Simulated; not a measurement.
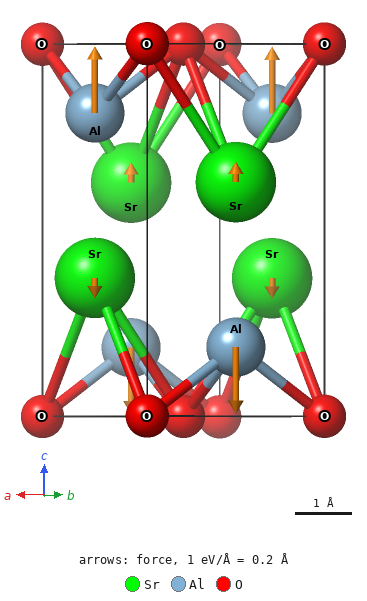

Starting geometry of solid SrAlO (a generated structure, set up in P4/nmm) (coarse preliminary run) with the computed forces as orange arrows. The picture is a ball-and-stick view of the cell of the calculation, seen from a free direction.

Theory: DFT PBE, scalar-relativistic, plane waves, PAW. Set-up: plane-wave cutoff 420 eV; k-point mesh 6 × 6 × 4; occupations gaussian; smearing width 0.1 eV; no spin polarisation; cell and atoms relaxed; force threshold 0.04 eV/Å; at most 70 steps.

> Is this structure relaxed? If not, where do the atoms go?

It isn't relaxed: the largest force vector, on Al atoms, is 6.04 eV/Å. The atoms end up moving mostly along the starting forces (cosine between the two patterns 1.00). After 14 accepted moves (18 points after the start) the energy has fallen by 852 meV per atom. Largest force component: 6 eV/Å at the start, 0.022 eV/Å at the end. The pressure goes from 11.12 to 0.10 GPa. The line search rejected the trial step at point 8 of the run, counted from 0. At 3 points the geometry stayed and the basis and grid were re-selected for the new cell (energy shift of 99.1 meV per atom at most each time). The largest moves relative to the cell, 1.07 Å, are those of Al atoms. By element the largest moves are Al 1.07 Å, Sr 0.41 Å. O stays in place. Cell: a = b 3.724 → 3.602 Å (−3.3 %), c 6.733 → 10.233 Å (+52.0 %). Volume +42.2 %. Near-neighbour distances that change, for instance: Al–Sr 2.983 → 6.015 Å, Sr–Sr 3.151 → 4.288 Å, O–Sr 3.118 → 3.841 Å, Al–Sr 2.916 → 3.616 Å. Among the angles between lasting bonds that change: O–Al–O 112.3° → 130.7°, Al–O–Al 112.3° → 130.7°, Al–O–Al 108.1° → 100.0°. The space group stays P4/nmm (No. 129). Cost: 2.6 min on 1 thread of Intel(R) Xeon(R) Processor @ 2.70GHz, on a shared host, peak memory 0.44 GiB.
